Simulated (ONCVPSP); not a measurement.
# F: generating and testing an ONCV potential

Aim: build the potential from the settings below, then test how well it stands in for the atom: other configurations, scattering, ghost states and the plane-wave cutoff that it needs.

Method: ONCVPSP 4.0.1.1 (patched build), PBE, scalar-relativistic.

### Step 1. The design

The settings as typed:

```json
{
  "element": "fluorine (F, Z = 9)",
  "type": "optimised norm-conserving Vanderbilt (ONCV)",
  "frozen core": "[He]",
  "valence charge": "7",
  "reference configuration": "2s2 2p5",
  "partial waves": "2s: rc 0.65 bohr, ncon 3, nbas 8, qcut 8.7 1/bohr, 1 projector; 2p: rc 0.90 bohr, ncon 4, nbas 7, qcut 10.5 1/bohr, 2 projectors, debl 2 Ha; d scattering state at 0.03 Ha: rc 0.65 bohr, ncon 4, nbas 9, qcut 16.5 1/bohr, 2 projectors, debl 0.4 Ha",
  "local potential": "polynomial inside 0.45 bohr (lpopt 5, dvloc0 -1 Ha)",
  "core correction": "Teter function, fcfact 2.25, rcfact 1.05"
}
```

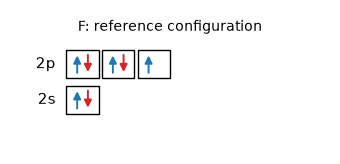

The outer shells as boxes. The arrows follow Hund's rule for the drawing; the calculation itself is spin-unpolarised.

### Step 2. Generating the potential

F.dat reads:

```
# ATOM AND REFERENCE CONFIGURATION
# atsym  z   nc   nv     iexc    psfile
  F 9.00    1    2        4      upf
#
#   n    l    f
    1    0    2.00
    2    0    2.00
    2    1    5.00
#
# PSEUDOPOTENTIAL AND OPTIMIZATION
# lmax
    2
#
#   l,   rc,      ep,       ncon, nbas, qcut
    0    0.65    0.00    3    8    8.70
    1    0.90    0.00    4    7   10.50
    2    0.65    0.03    4    9   16.50
#
# LOCAL POTENTIAL
# lloc, lpopt,  rc(5),   dvloc0
    4    5    0.45   -1.00
#
# VANDERBILT-KLEINMAN-BYLANDER PROJECTORs
# l, nproj, debl
    0    1    1.80
    1    2    2.00
    2    2    0.40
#
# MODEL CORE CHARGE
# icmod, fcfact, rcfact
    3    2.25    1.05
#
# LOG DERIVATIVE ANALYSIS
# epsh1, epsh2, depsh
   -3.00    5.00    0.02
#
# OUTPUT GRID
# rlmax, drl
    6.00    0.01
#
# TEST CONFIGURATIONS
# ncnf
    4
# nvcnf
#   n    l    f
    2
    2    0    2.00
    2    1    4.00
#
    2
    2    0    2.00
    2    1    3.00
#
    2
    2    0    2.00
    2    1    2.00
#
    2
    2    0    2.00
    2    1    1.00
#
```

Command:

```
$ oncvpsp.x < F.dat > F.out
```

What the program wrote to F.out (without the consistency checks and plot data):

```text
ONCVPSP  (Optimized Norm-Conservinng Vanderbilt PSeudopotential)
scalar-relativistic version 4.0.1.1, modified

#   n    l    f        energy (Ha)
    1    0    2.00    -2.4378532E+01
    2    0    2.00    -1.0987895E+00
    2    1    5.00    -4.0834358E-01

Reference configufation results
  iterations    20
  all-electron total energy (Ha)   -9.97443626D+01

Begin loop to  construct optimized pseudo wave functions
and semi-local pseudopoentials for all angular momenta

Calculating optimized projector #   1

 for l=   0

    Fraction of norm inside rc  0.221520
    Optimizing pswf for qcut=   8.67 a_B^-1,  ecut=  37.62 Ha
    Residual kinetic energy error=  6.21D-03 Ha

    Energy error per electron        Cutoff
         Ha          eV             Ha
         0.01000     0.27211       33.67
         0.00100     0.02721      156.06
         0.00010     0.00272      459.40

   Wellstate for l =  1  n =  3
     eigenvalue =   1.5917
     asymptotic potential =   2.0917
     half-point radius =  2.1647

Calculating optimized projector #   1

 for l=   1

    Fraction of norm inside rc  0.454813
    Optimizing pswf for qcut=  10.51 a_B^-1,  ecut=  55.26 Ha
    Residual kinetic energy error=  1.62D-03 Ha

    Energy error per electron        Cutoff
         Ha          eV             Ha
         0.01000     0.27211       43.95
         0.00100     0.02721       60.84
         0.00010     0.00272      168.41
         0.00001     0.00027      199.43

Calculating optimized projector #   2

 for l=   1

    Fraction of norm inside rc  0.141433
    Optimizing pswf for qcut=  10.51 a_B^-1,  ecut=  55.26 Ha
    Residual kinetic energy error=  1.44D-03 Ha

    Energy error per electron        Cutoff
         Ha          eV             Ha
         0.01000     0.27211       43.36
         0.00100     0.02721       57.20
         0.00010     0.00272      102.70
         0.00001     0.00027      177.29

   Wellstate for l =  2  n =  3
     eigenvalue =   0.0300
     asymptotic potential =   0.5300
     half-point radius = 64.3030

   Wellstate for l =  2  n =  4
     eigenvalue =   0.4300
     asymptotic potential =   0.9300
     half-point radius = 10.9376

Calculating optimized projector #   1

 for l=   2

    Fraction of norm inside rc  0.000000
    Optimizing pswf for qcut=  16.51 a_B^-1,  ecut= 136.35 Ha
    Residual kinetic energy error=  2.64D-06 Ha

    Energy error per electron        Cutoff
         Ha          eV             Ha
         0.01000     0.27211        0.00
         0.00100     0.02721        0.03
         0.00010     0.00272        0.11
         0.00001     0.00027        0.49

Calculating optimized projector #   2

 for l=   2

    Fraction of norm inside rc  0.000088
    Optimizing pswf for qcut=  16.51 a_B^-1,  ecut= 136.35 Ha
    Residual kinetic energy error=  1.30D-08 Ha

    Energy error per electron        Cutoff
         Ha          eV             Ha
         0.01000     0.27211        1.07
         0.00100     0.02721        4.43
         0.00010     0.00272       14.51
         0.00001     0.00027       35.02

Construct Vanderbilt / Kleinmman-Bylander projectors

B matrix Hermiticity error, ll=   1
   1   2    1.5338E-04

  Orthonormal projector coefficients -9.9671E+00 -4.8523E+00

B matrix Hermiticity error, ll=   2
   1   2    1.5322E-10

  Orthonormal projector coefficients -1.1719E+02 -7.2776E-01

Model core correction analysis
  based on d2Exc/dn_idn_j

d2excae - all-electron derivatives

   -5.476619D-02   -4.676711D-02
   -4.676877D-02   -4.516663D-02

d2excps - pseudofunction derivatives with no core correction

   -5.335980D-02   -4.850686D-02
   -4.850777D-02   -4.717125D-02

rms 2nd derivative error    1.735462E-03

rmatch, rhocmatch    0.3218   20.4701

Teter function model core charge with specified parameters

d2excps - pseudofunction derivatives with core correction

   -5.318732D-02   -4.845270D-02
   -4.845353D-02   -4.741169D-02

rms 2nd derivative error    1.817468E-03

Pseudoatom total energy  -24.059801

Diagnostic tests using Vanderbilt-Kleinman-Bylander pseudopotentials
  1 or more projectors used as specified by nproj input data

   l    rcore       rmatch      e in        delta e   norm test  slope test

   0   0.6518857   0.6716784  -1.0987895   0.0002086   1.0000817   0.9993081

   1   0.9004558   0.9277956  -0.4083436  -0.0000133   1.0000522   1.0000756
   1   0.9004558   0.9277956   1.5916564  -0.0000087   1.0001944   1.0001944

run_diag: lschvkbbe ERROR   1   3   2  60  3.00000001E-02  1.15357647E-02
   2   0.6518857   0.6716784   0.0300000  -0.0184642   1.0017715   1.0003659
   2   0.6518857   0.6716784   0.4300000   0.0008938   1.0013933   1.0013933

 Testing for bound ghosts
   n   l    E NL Schr. Eq   E Basis Diag.   E Cutoff

   1   0       -1.098581       -0.924761    437.91

   2   1       -0.408357       -0.359316    272.87

 Testing for highly-localized positive-energy ghosts
       l    <radius>/rc     E Basis Diag.   E Cutoff

       2        0.431453        0.213726   1033.55  WARNING - GHOST(+)

Test configuration 0

   n   l     f        eae           eps        diff
   1   0  2.0000  -24.37853201
   2   0  2.0000   -1.09878951   -1.09858093    2.09D-04
   2   1  5.0000   -0.40834358   -0.40835686   -1.33D-05

    Total energies and differences
      AE_ref= -9.97443626D+01  AE_tst= -9.97443626D+01  dif=  0.00D+00
      PS_ref= -2.40598013D+01  PS_tst= -2.40598013D+01  dif=  5.68D-14
      PSP excitation error= -5.68D-14

Test configuration 1

   n   l     f        eae           eps        diff
   1   0  2.0000  -25.14104769
   2   0  2.0000   -1.74146106   -1.74148093   -1.99D-05
   2   1  4.0000   -1.04032161   -1.03965568    6.66D-04

    Total energies and differences
      AE_ref= -9.97443626D+01  AE_tst= -9.90317940D+01  dif=  7.13D-01
      PS_ref= -2.40598013D+01  PS_tst= -2.33474086D+01  dif=  7.12D-01
      PSP excitation error=  1.76D-04

Test configuration 2

   n   l     f        eae           eps        diff
   1   0  2.0000  -26.10145694
   2   0  2.0000   -2.49865894   -2.49827231    3.87D-04
   2   1  3.0000   -1.80083139   -1.79730288    3.53D-03

    Total energies and differences
      AE_ref= -9.97443626D+01  AE_tst= -9.76211871D+01  dif=  2.12D+00
      PS_ref= -2.40598013D+01  PS_tst= -2.19385594D+01  dif=  2.12D+00
      PSP excitation error=  1.93D-03

Test configuration 3

   n   l     f        eae           eps        diff
   1   0  2.0000  -27.24451375
   2   0  2.0000   -3.35182559   -3.34910982    2.72D-03
   2   1  2.0000   -2.67390524   -2.66251875    1.14D-02

    Total energies and differences
      AE_ref= -9.97443626D+01  AE_tst= -9.53928083D+01  dif=  4.35D+00
      PS_ref= -2.40598013D+01  PS_tst= -1.97169659D+01  dif=  4.34D+00
      PSP excitation error=  8.72D-03

Test configuration 4

   n   l     f        eae           eps        diff
   1   0  2.0000  -28.56075320
   2   0  2.0000   -4.28883443   -4.27922167    9.61D-03
   2   1  1.0000   -3.64869436   -3.61893975    2.98D-02

    Total energies and differences
      AE_ref= -9.97443626D+01  AE_tst= -9.22396581D+01  dif=  7.50D+00
      PS_ref= -2.40598013D+01  PS_tst= -1.65830459D+01  dif=  7.48D+00
      PSP excitation error=  2.79D-02
```

It took 7.7 s on 1 thread of AMD EPYC 7R43, shared host.

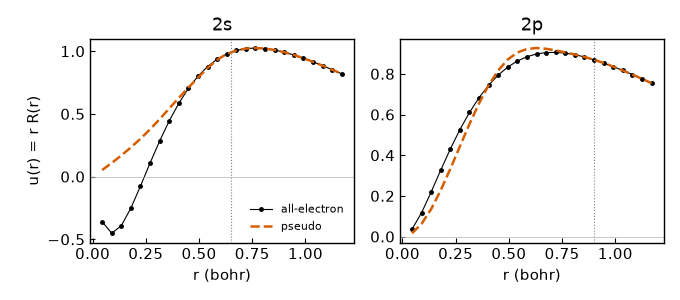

All-electron and pseudo partial waves (2s, 2p), with the matching radii dotted. The curves join 26 sampled radii.

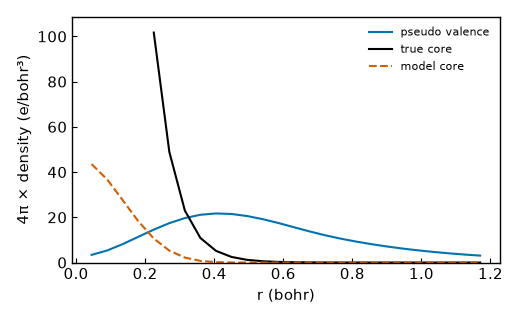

Valence density, true core and model core. The true core is left out near the nucleus, where the program caps it.

### Step 3. Transferability, from the output's test configurations

Energies count from the reference configuration 2s2 2p5; the error is all-electron less pseudo.

```tsv
valence configuration	charge	ΔE all-electron (eV)	error AE − PS (meV)
2s2 2p4	+1	19.390	+4.8
2s2 2p3	+2	57.774	+53
2s2 2p2	+3	118.412	+237
2s2 2p1	+4	204.212	+759
```

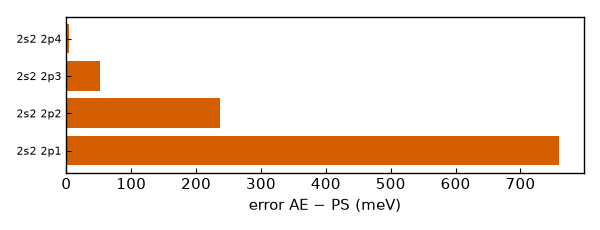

Error of the potential in each test configuration.

### Step 4. Does it scatter like the atom?

Taken from the files of the generation run. The phase is arctan(r·R′/R) of the radial function R, unwrapped, with energies in Ha. A pole is an energy at which the radial function vanishes at the test radius. The pseudo phase is shifted by a multiple of π to meet the all-electron one at the reference energy. Levels narrower than the energy grid can be missing from the poles. The last column is the largest difference on the grid between −0.5 and +0.5 Ha.

| channel | radius (bohr) | reference (Ha) | poles AE | poles PS | window around the reference with phases within 0.05 rad (Ha) | largest difference near zero (rad) |
| --- | --- | --- | --- | --- | --- | --- |
| s | 0.66 | -1.10 | none | none | the whole range | 0.003 |
| p | 0.91 | -0.41 | 3.08 | 3.08 | the whole range | 0.000 |
| d | 0.66 | 0.03 | none | 0.20 | below 0.2 | 3.141 |

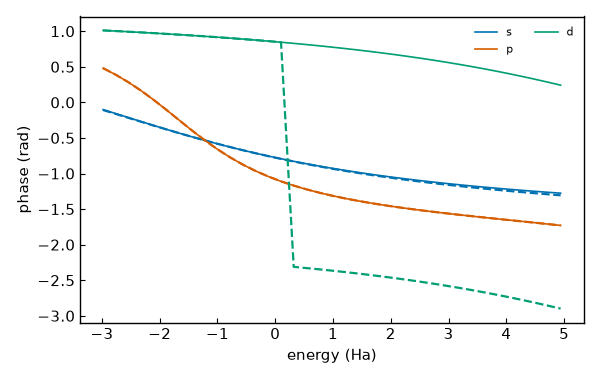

Phases by channel: all-electron solid, pseudo dashed.

### Step 5. Convergence and ghost test

From the same output: the cutoffs (Ha) at which the residual kinetic energy of the hardest occupied pseudo-wave falls to 1 and 0.1 mHa per electron are 156 Ha and 459 Ha.

The program's own ghost test: no bound ghost flagged; GHOST(+) flagged for d at 5.8 eV.

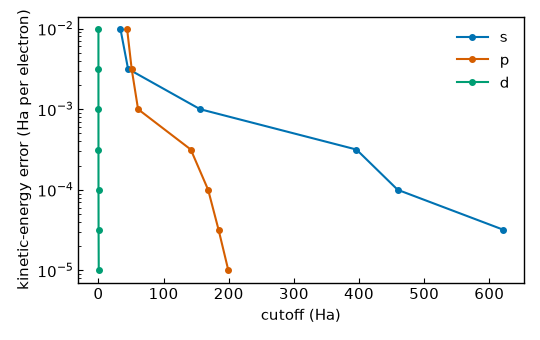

Convergence profile of the first projector's wave in each channel.

### Step 6. Outcome

```
                                                quantity                  value
  cutoffs for 1 and 0.1 mHa per electron, occupied waves      156 Ha and 459 Ha
                                            bound ghosts             none found
                                          GHOST(+) flags              d at 6 eV
                            largest test error (AE − PS)  +759 meV, for 2s2 2p1
largest phase difference near zero energy, channels read              3.141 rad
 rms error of d²Exc/dn², without and with the model core      1.74 and 1.82 mHa
```

By total energies transferability is poor: the largest error is 759 meV on 204.2 eV, for 2s2 2p1. That test lies far up in energy; among those under 40 eV, nearer to bonding, the largest error is 4.8 meV. By its cutoff, 156 Ha for the looser tolerance, it is very hard. The tighter tolerance needs 459 Ha, and converged work needs a cutoff nearer that. At the looser tolerance the 2s wave is the slowest; 2p needs 61 Ha. It is free of bound ghosts as far as tested. Near zero energy the largest phase difference among the channels read is 3.14 rad, in the d channel. A step near π is an extra or missing state, not a misfit of shape. The pseudo curves have a pole with no partner nearby in the atom's: d at 0.20 Ha. At positive energy that is a spurious or a displaced resonance. The program also flags highly localised states, GHOST(+) (d). These are tests on the free atom; a crystal test is still owed.
